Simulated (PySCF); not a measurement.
## Atomic calculation for Ge⁺

System: Ge⁺, configuration 1s2 2s2 2p6 3s2 3p6 3d10 4s2 4p1, multiplicity 2.
Method: unrestricted LC-wPBE, dyall-av2z, non-relativistic, point nucleus (PySCF).

## Input
```python
from pyscf import gto, scf, dft, mp, cc
import basis_set_exchange as bse
mol = gto.M(atom="Ge 0 0 0", charge=1, spin=1, symmetry="D2h",
            basis=gto.basis.parse(bse.get_basis("dyall-av2z", elements=["Ge"], fmt="nwchem")))
mf = dft.UKS(mol, xc="LC_WPBE")
mf.irrep_nelec = {'Ag': (6, 6), 'B1g': (1, 1), 'B2g': (1, 1), 'B3g': (1, 1), 'B1u': (2, 2), 'B2u': (3, 2), 'B3u': (2, 2)}
mf.kernel()
```

The script is an equivalent of what the driver set up; the driver started from orbitals of its own, so the log can be shorter than this script's would be, and it computed the properties (radii, ⟨L²⟩, response) afterwards. It held the occupations shell by shell, which the script's counts by irreducible representation don't always enforce.

Hardware: 1 CPU thread, shared host.

## Output (extracts)
```
damping factor = 0
level_shift factor = 0
DIIS = <class 'pyscf.scf.diis.CDIIS'>
diis_start_cycle = 1
diis_space = 10
diis_damp = 0
SCF conv_tol = 1e-09
SCF conv_tol_grad = None
number electrons alpha = 16  beta = 15
XC functionals = LC_WPBE
    O. A. Vydrov and G. E. Scuseria.,  J. Chem. Phys. 125, 234109 (2006)
cycle= 1 E= -2076.36820421705  delta_E= -0.0268  |g|= 0.134  |ddm|= 0.177
cycle= 2 E= -2076.36802582706  delta_E= 0.000178  |g|= 0.169  |ddm|= 0.107
cycle= 3 E= -2076.37025931161  delta_E= -0.00223  |g|= 0.00552  |ddm|= 0.0251
cycle= 4 E= -2076.37027790613  delta_E= -1.86e-05  |g|= 0.00231  |ddm|= 0.00727
cycle= 5 E= -2076.37028016711  delta_E= -2.26e-06  |g|= 0.000196  |ddm|= 0.00302
cycle= 6 E= -2076.37028021945  delta_E= -5.23e-08  |g|= 6.35e-05  |ddm|= 0.000422
cycle= 7 E= -2076.37028022163  delta_E= -2.18e-09  |g|= 4.04e-06  |ddm|= 0.000149
cycle= 8 E= -2076.37028022165  delta_E= -1.91e-11  |g|= 6.49e-07  |ddm|= 1.3e-05
converged SCF energy = -2076.37028022165  <S^2> = 0.75490912  2S+1 = 2.0049031
```

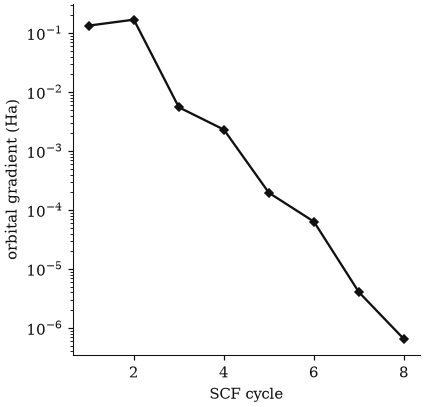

Figure 1. Convergence: orbital gradient against the SCF cycle. The residual falls almost steadily, with no more than small rises or pauses. It goes from 0.13 to 6.5×10⁻⁷ in 8 steps.

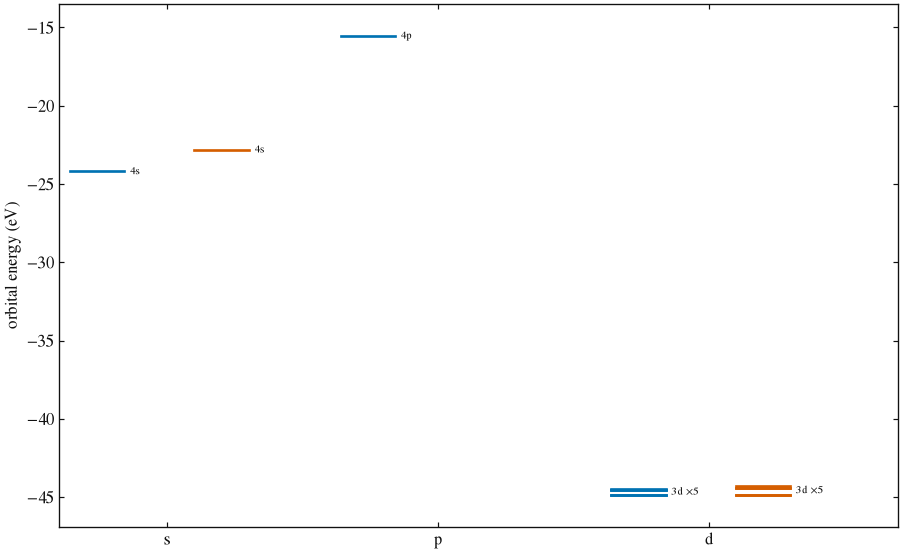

Figure 2. Orbital energies of the mean field, from the top down to −44.9 eV, by angular momentum, α spin at the left of each column and β at the right; ×n counts the orbitals under one label. The highest filled orbital is 4p α at −15.5 eV, the lowest empty one p α at −8.03 eV.

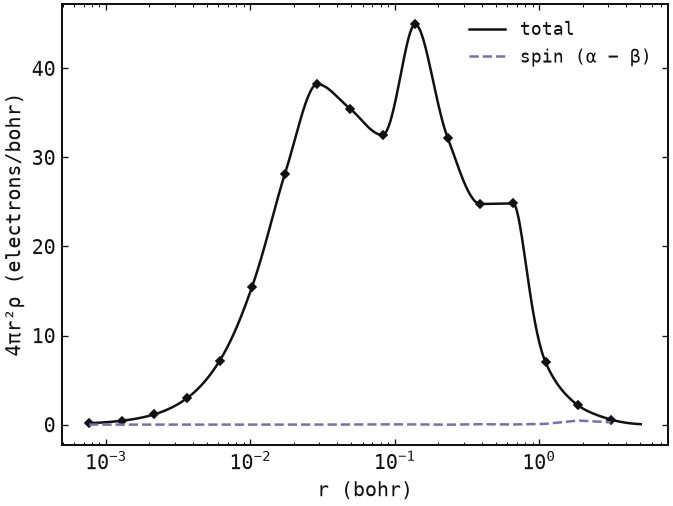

Figure 3. Spherically averaged radial density 4πr²ρ of the mean field and its spin part; markers are the stored points, which are sparse, and the line is a monotone interpolation between them. The largest stored value is 44.9 electrons/bohr at r = 0.14 bohr. Root-mean-square radii of the shells: 2s 0.232, 3s 0.682, 3p 0.708, 3d 0.827, 4s 2.21, 4p 2.75 bohr.

## Summary

- outcome: converged
- total energy: −2076.3703 hartree
- kinetic energy: 2075.0368 hartree
- ⟨S²⟩: 0.755
- ⟨L²⟩: 2.01
- SCF iterations: 8
- CPU time: 2.3 s (integrals apart)
